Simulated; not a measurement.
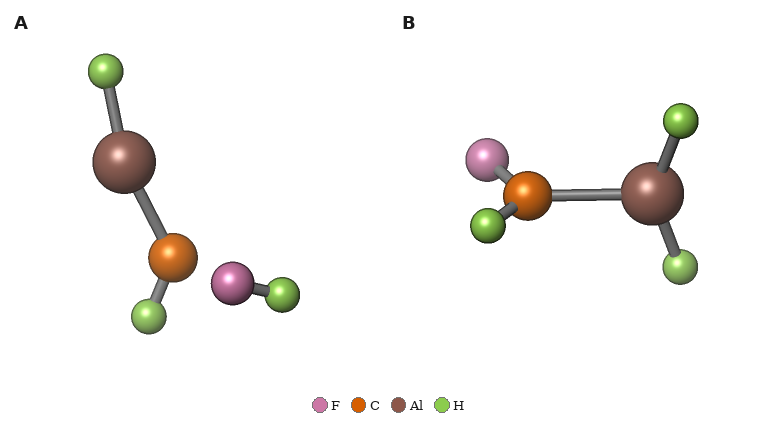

2 stationary structures of one formula. Charge +1, singlet. Geometries: PBE0-D4/def2-TZVP. Electronic energies: r2SCAN-D4/def2-TZVPP, without zero-point energy. No frequency run is at hand to confirm each as a minimum.

### Rank them by energy, lowest first.

B is lowest (Cs); A lies 1.554 eV above it (C1).

Give E(B) − E(A) in eV at these levels too: PBE0-D4/def2-TZVP; PBE-D4/def2-TZVPP; PBE0-D4/def2-TZVPP; B3LYP-D4/def2-TZVPP; RHF-CCSD(T) (frozen core)/def2-TZVPP; r2SCAN-D4/def2-TZVPP; ωB97M-V/def2-TZVPP.

```json
{"level": "PBE0-D4/def2-TZVP", "E(B) − E(A) (eV)": "−1.605"}
{"level": "PBE-D4/def2-TZVPP", "E(B) − E(A) (eV)": "−1.485"}
{"level": "PBE0-D4/def2-TZVPP", "E(B) − E(A) (eV)": "−1.558"}
{"level": "B3LYP-D4/def2-TZVPP", "E(B) − E(A) (eV)": "−1.554"}
{"level": "RHF-CCSD(T) (frozen core)/def2-TZVPP", "E(B) − E(A) (eV)": "−1.540"}
{"level": "r2SCAN-D4/def2-TZVPP", "E(B) − E(A) (eV)": "−1.554"}
{"level": "ωB97M-V/def2-TZVPP", "E(B) − E(A) (eV)": "−1.528"}
```

Run times: 14 timed runs behind this (inputs of 6 atoms) needed 1.1 to 27 s of wall time each (median 2.4 s), on 2 threads of Arm Neoverse V2. The hosts were shared with other jobs. The program was a development build.
